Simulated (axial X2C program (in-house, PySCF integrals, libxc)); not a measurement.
# Relativistic diatomic calculation for RaF⁺

System: RaF⁺, single determinant with Ω = 0. The distance is the PBE0 minimum at charge 1.
Method: expectation values, HF and Kohn-Sham, two-component X2C with atomic mean-field Coulomb and Gaunt terms, Ra dyall-cv3z, F dyall-av3z (cores contracted) (axial X2C program (in-house, PySCF integrals, libxc)).

### Log
```
two-component X2C + atomic mean field  PBE0
basis functions 233  fitting functions 1212  grid points 5078
iter        total energy     max residual
   1     -25099.119055208     1.07e-05
   2     -25099.119055205     1.80e-05
   3     -25099.119055210     2.16e-06
   4     -25099.119055210     6.29e-08
converged
one-electron -34494.02314851  Coulomb 9685.06513872  exact exchange -112.78358964  xc functional -345.47116031  nuclear repulsion 194.12151508  atomic mean-field constant -26.02781055
```

### Expectation values by level of theory

```csv
quantity,PBE0,HF,PBE,PBE50,r2SCAN
effective field for an electron dipole moment (GV/cm),–,–,–,–,–
field gradient at the first nucleus (a.u.),−3.75,−3.70,−3.88,−3.66,−3.99
field gradient at the second nucleus (a.u.),−0.103,−0.175,−0.0997,−0.102,−0.125
"A∥/gI, first nucleus (MHz)",–,–,–,–,–
"A∥/gI, second nucleus (MHz)",–,–,–,–,–
```

Each column comes from one determinant, in a basis with contracted cores. A dash marks a value that vanishes by symmetry, wasn't computed or didn't converge. The spread over the levels shows only part of the uncertainty.

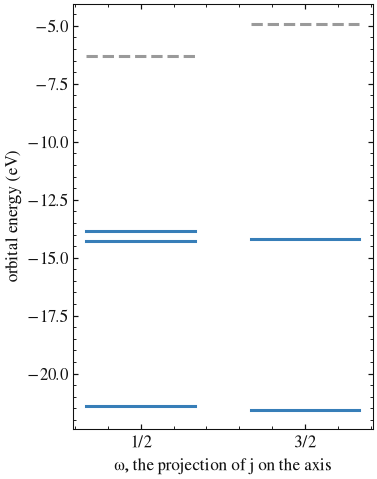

Orbital energies (PBE0) near the frontier at 2.16 Å, filled (solid) and empty (dashed); the Kramers partners at −ω are degenerate and not drawn. The highest filled spinor (1/2; 79 % F p, 9 % Ra p) lies at −13.83 eV, the lowest empty one (1/2; 79 % Ra s, 7 % Ra d) at −6.30 eV.

### The input
```
{"zs": [88, 9], "q": 1, "bas": ["dyall-cv3z", "dyall-av3z"], "r0": 2.65, "levels": ["PBE0", "HF", "PBE", "PBE50", "r2SCAN"], "nst": 3}
```

The line is the task of a batch: nuclear charges, charge, bases, the levels to run, a first guess of the distance and further settings. This report covers the levels named above. The log is that of the reference distance, started from orbitals converged before.

The run was one of a batch that the task file lists, launched with:
```bash
python <driver script> task.json out
```

### Summary

- outcome: converged
- hardware: 1 thread of AMD EPYC (Zen 5), 192 GiB of memory available, shared host
- wall time: 1.8 s
- peak memory: 0.47 GiB
